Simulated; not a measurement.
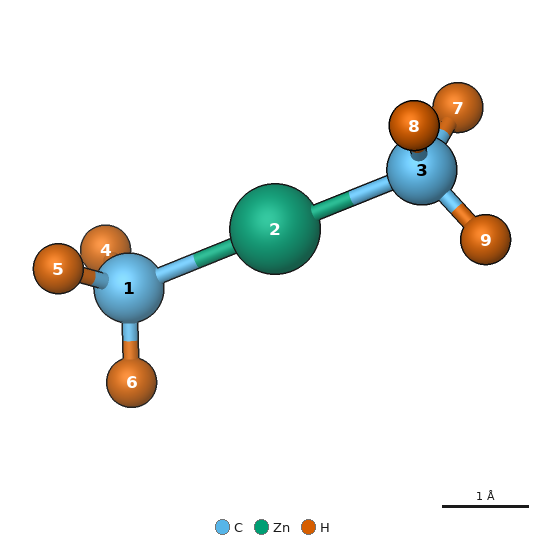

The computed structure is the end point of a PBE-D4/def2-SVP optimisation. No frequency run is at hand to confirm it as a minimum.

How are the neighbours of atom 1 arranged?

Answer. C1 has 4 neighbours (Zn2 at 1.95, H4 at 1.11, H5 at 1.11, H6 at 1.11 Å); the arrangement is tetrahedral.

Describe the coordination of atom 2.

Answer. Zn2 has 2 neighbours (C1 at 1.95, C3 at 1.95 Å); the arrangement is linear.

Timing: the run behind this (9 atoms in its input) needed 8.5 s of wall time on 8 threads (processor not recorded). The program was a development build.
